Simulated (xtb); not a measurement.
Property calculation of CH4FNOSi

System: CH4FNOSi.
Method: GFN2-xTB (xtb 6.7.1).

The geometry was optimised with GFN2-xTB.

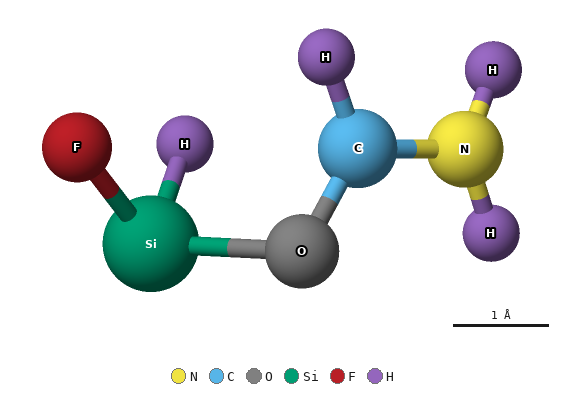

Fig. 1: The structure as given in the input (ball-and-stick view, seen at a tilt).

Input file (in.coord):
```
$coord angs
     0.2247100     0.5406000     1.4850100  N
    -0.2389800    -0.2622000     0.5041800  C
     0.5137600    -1.1200400    -0.0589300  O
     0.6167200    -0.5843300    -1.7643100  Si
    -0.8274800    -1.1343900    -2.3062600  F
     1.2196100     0.5304300     1.6484900  H
    -0.2781200     1.3761600     1.7304700  H
    -1.2997200    -0.2041200     0.2875600  H
     0.1579000     0.8114900    -1.5432200  H
$end
```

Command:
```bash
xtb in.coord -c 0 --pop --cma --ceh > out.txt 2> xtb.err
```

The program's output:
```
* xtb version 6.7.1
   ID    Z sym.   atoms
    1    7 N      1
    2    6 C      2
    3    8 O      3
    4   14 Si     4
    5    9 F      5
    6    1 H      6-9

           -------------------------------------------------
          |                Calculation Setup                |
           -------------------------------------------------

          program call               : xtb in.coord -c 0 --pop --cma --ceh
          coordinate file            : in.coord
          omp threads                :                     1

molecular fragmentation (1/2 indicates fragments):
111111122
# atoms in fragment 1/2:     7     2
 fragment masses (1/2) :       91.12        2.02
CMA distance (Bohr)    :   2.072
constraining FC (au)   :  0.0500
------------------------------------
 Calculation of CEH charges
 CEH charges written to ceh.charges
------------------------------------

           -------------------------------------------------
          |                 G F N 2 - x T B                 |
           -------------------------------------------------

      * Hamiltonian:
        H0-scaling (s, p, d)           1.850000    2.230000    2.230000
        zeta-weighting                 0.500000
      * Dispersion:
        s8                             2.700000
        a1                             0.520000
        a2                             5.000000
        s9                             5.000000
      * Repulsion:
        kExp                           1.500000    1.000000
        rExp                           1.000000
      * Coulomb:
        alpha                          2.000000
        third order                    shell-resolved
        anisotropic                    true
        a3                             3.000000
        a5                             4.000000
        cn-shift                       1.200000
        cn-exp                         4.000000
        max-rad                        5.000000

          ...................................................
          :                      SETUP                      :
          :.................................................:
          :  # basis functions                  30          :
          :  # atomic orbitals                  29          :
          :  # shells                           15          :
          :  # electrons                        30          :
          :  max. iterations                   250          :
          :  Hamiltonian                  GFN2-xTB          :
          :  restarted?                      false          :
          :  GBSA solvation                  false          :
          :  PC potential                    false          :
          :  electronic temp.          300.0000000     K    :
          :  accuracy                    1.0000000          :
          :  -> integral cutoff          0.2500000E+02      :
          :  -> integral neglect         0.1000000E-07      :
          :  -> SCF convergence          0.1000000E-05 Eh   :
          :  -> wf. convergence          0.1000000E-03 e    :
          :  Broyden damping             0.4000000          :
          :  net charge                          0          :
          :  unpaired electrons                  0          :
          ...................................................

 iter      E             dE          RMSdq      gap      omega  full diag
   1    -17.6410039 -0.176410E+02  0.900E+00    2.46       0.0  T
   2    -17.5132590  0.127745E+00  0.751E+00    1.41       1.0  T
   3    -17.6614842 -0.148225E+00  0.556E+00    2.63       1.0  T
   4    -17.7504240 -0.889398E-01  0.298E+00    1.68       1.0  T
   5    -17.7547440 -0.432007E-02  0.144E+00    1.69       1.0  T
   6    -17.7564495 -0.170548E-02  0.481E-01    1.65       1.0  T
   7    -17.7567066 -0.257037E-03  0.266E-01    1.60       1.0  T
   8    -17.7568805 -0.173906E-03  0.783E-02    1.62       1.0  T
   9    -17.7568870 -0.654319E-05  0.217E-02    1.62       1.5  T
  10    -17.7568848  0.220479E-05  0.263E-02    1.62       1.3  T
  11    -17.7568870 -0.223449E-05  0.103E-02    1.62       3.2  T
  12    -17.7568874 -0.343627E-06  0.373E-03    1.62       8.9  T
  13    -17.7568874 -0.297949E-07  0.774E-04    1.62      43.1  T
  14    -17.7568874  0.566999E-09  0.421E-04    1.62      79.1  T

   *** convergence criteria satisfied after 14 iterations ***

         #    Occupation            Energy/Eh            Energy/eV
      -------------------------------------------------------------
         1        2.0000           -0.8048395             -21.9008
       ...           ...                  ...                  ...
         9        2.0000           -0.5140835             -13.9889
        10        2.0000           -0.4734024             -12.8819
        11        2.0000           -0.4717878             -12.8380
        12        2.0000           -0.4658951             -12.6777
        13        2.0000           -0.4474824             -12.1766
        14        2.0000           -0.4360614             -11.8658
        15        2.0000           -0.3175810              -8.6418 (HOMO)
        16                         -0.2579942              -7.0204 (LUMO)
        17                         -0.1658491              -4.5130
        18                         -0.1414133              -3.8481
        19                         -0.0188447              -0.5128
        20                          0.0073953               0.2012
       ...                                ...                  ...
        29                          0.7999600              21.7680
      -------------------------------------------------------------
                  HL-Gap            0.0595868 Eh            1.6214 eV
             Fermi-level           -0.2877876 Eh           -7.8311 eV

 SCC (total)                   0 d,  0 h,  0 min,  0.003 sec
 SCC setup                      ...        0 min,  0.000 sec (  1.627%)
 Dispersion                     ...        0 min,  0.000 sec (  1.060%)
 classical contributions        ...        0 min,  0.000 sec (  0.258%)
 integral evaluation            ...        0 min,  0.000 sec ( 13.908%)
 iterations                     ...        0 min,  0.002 sec ( 56.332%)
 molecular gradient             ...        0 min,  0.001 sec ( 25.304%)
 printout                       ...        0 min,  0.000 sec (  1.271%)

         :::::::::::::::::::::::::::::::::::::::::::::::::::::
         ::                     SUMMARY                     ::
         :::::::::::::::::::::::::::::::::::::::::::::::::::::
         :: total energy             -17.634860270633 Eh    ::
         :: gradient norm              0.000703638865 Eh/a0 ::
         :: HOMO-LUMO gap              1.621438549418 eV    ::
         ::.................................................::
         :: SCC energy               -17.756886536562 Eh    ::
         :: -> isotropic ES            0.050584770395 Eh    ::
         :: -> anisotropic ES         -0.004556417056 Eh    ::
         :: -> anisotropic XC         -0.006451724086 Eh    ::
         :: -> dispersion             -0.005247295615 Eh    ::
         :: repulsion energy           0.122026265930 Eh    ::
         :: add. restraining           0.000000000000 Eh    ::
         :: total charge              -0.000000000000 e     ::
         :::::::::::::::::::::::::::::::::::::::::::::::::::::

           -------------------------------------------------
          |                Property Printout                |
           -------------------------------------------------

    * Orbital Energies and Occupations

         #    Occupation            Energy/Eh            Energy/eV
      -------------------------------------------------------------
         1        2.0000           -0.8048395             -21.9008
       ...           ...                  ...                  ...
         3        2.0000           -0.6814457             -18.5431
         4        2.0000           -0.6398960             -17.4125
         5        2.0000           -0.6175792             -16.8052
         6        2.0000           -0.5886263             -16.0173
         7        2.0000           -0.5717012             -15.5568
         8        2.0000           -0.5377088             -14.6318
         9        2.0000           -0.5140835             -13.9889
        10        2.0000           -0.4734024             -12.8819
        11        2.0000           -0.4717878             -12.8380
        12        2.0000           -0.4658951             -12.6777
        13        2.0000           -0.4474824             -12.1766
        14        2.0000           -0.4360614             -11.8658
        15        2.0000           -0.3175810              -8.6418 (HOMO)
        16                         -0.2579942              -7.0204 (LUMO)
        17                         -0.1658491              -4.5130
        18                         -0.1414133              -3.8481
        19                         -0.0188447              -0.5128
        20                          0.0073953               0.2012
        21                          0.0156532               0.4259
        22                          0.0584397               1.5902
        23                          0.1429223               3.8891
        24                          0.1822252               4.9586
        25                          0.2653901               7.2216
        26                          0.3294012               8.9635
       ...                                ...                  ...
        29                          0.7999600              21.7680
      -------------------------------------------------------------
                  HL-Gap            0.0595868 Eh            1.6214 eV
             Fermi-level           -0.2877876 Eh           -7.8311 eV

     #   Z          covCN         q      C6AA      α(0)
     1   7 N        2.632    -0.254    26.606     7.661
     2   6 C        3.042     0.193    23.866     8.013
     3   8 O        1.613    -0.385    20.590     6.124
     4  14 Si       2.725     0.459   176.638    29.188
     5   9 F        0.704    -0.312    12.466     4.169
     6   1 H        0.860     0.199     1.112     1.651
     7   1 H        0.860     0.189     1.164     1.690
     8   1 H        0.925     0.035     2.521     2.483
     9   1 H        0.911    -0.123     6.447     3.972

 Mol. C6AA /au·bohr⁶  :       1364.555932
 Mol. C8AA /au·bohr⁸  :      46377.059898
 Mol. α(0) /au        :         64.950939

Wiberg/Mayer (AO) data.
largest (>0.10) Wiberg bond orders for each atom

 ---------------------------------------------------------------------------
     #   Z sym  total        # sym  WBO       # sym  WBO       # sym  WBO
 ---------------------------------------------------------------------------
     1   7 N    3.377 --     2 C    1.264     7 H    0.946     6 H    0.940
                             4 Si   0.112
     2   6 C    3.953 --     3 O    1.348     1 N    1.264     8 H    0.955
                             4 Si   0.333
     3   8 O    2.163 --     2 C    1.348     4 Si   0.590
     4  14 Si   2.935 --     5 F    1.060     9 H    0.838     3 O    0.590
                             2 C    0.333     1 N    0.112
     5   9 F    1.136 --     4 Si   1.060
     6   1 H    0.960 --     1 N    0.940
     7   1 H    0.964 --     1 N    0.946
     8   1 H    0.999 --     2 C    0.955
     9   1 H    0.985 --     4 Si   0.838
 ---------------------------------------------------------------------------

Topologies differ in total number of bonds
Writing topology from bond orders to xtbtopo.mol

molecular dipole:
                 x           y           z       tot (Debye)
 q only:       -1.392      -0.172       0.812
   full:       -1.981       0.245       0.356       5.154
molecular quadrupole (traceless):
                xx          xy          yy          xz          yz          zz
 q only:       -2.724      -2.113       0.119       5.964      -2.065       2.604
  q+dip:       -6.814      -0.280       3.278       0.738      -1.975       3.536
   full:       -5.477       1.030       1.871       1.737      -0.283       3.606

           -------------------------------------------------
          | TOTAL ENERGY              -17.634860270633 Eh   |
          | GRADIENT NORM               0.000703638865 Eh/α |
          | HOMO-LUMO GAP               1.621438549418 eV   |
           -------------------------------------------------

------------------------------------------------------------------------
------------------------------------------------------------------------
 total:
 *  cpu-time:     0 d,  0 h,  0 min,  0.008 sec
 * ratio c/w:     1.000 speedup
 SCF:
 *  cpu-time:     0 d,  0 h,  0 min,  0.003 sec
 * ratio c/w:     1.000 speedup
```

Standard error:
```
normal termination of xtb
```

Summary:

```json
{"quantity": "outcome", "value": "converged"}
{"quantity": "electrons treated", "value": "30"}
{"quantity": "total energy", "value": "−17.634860 hartree"}
{"quantity": "dispersion energy", "value": "−0.005247 hartree"}
{"quantity": "basis functions", "value": "30"}
{"quantity": "HOMO", "value": "−8.64 eV"}
{"quantity": "LUMO", "value": "−7.02 eV"}
{"quantity": "dipole moment", "value": "5.15 D"}
{"quantity": "hardware", "value": "1 thread of AMD EPYC (Zen 5), 16 GiB of memory available, shared host"}
{"quantity": "peak memory", "value": "0.071 GiB"}
```
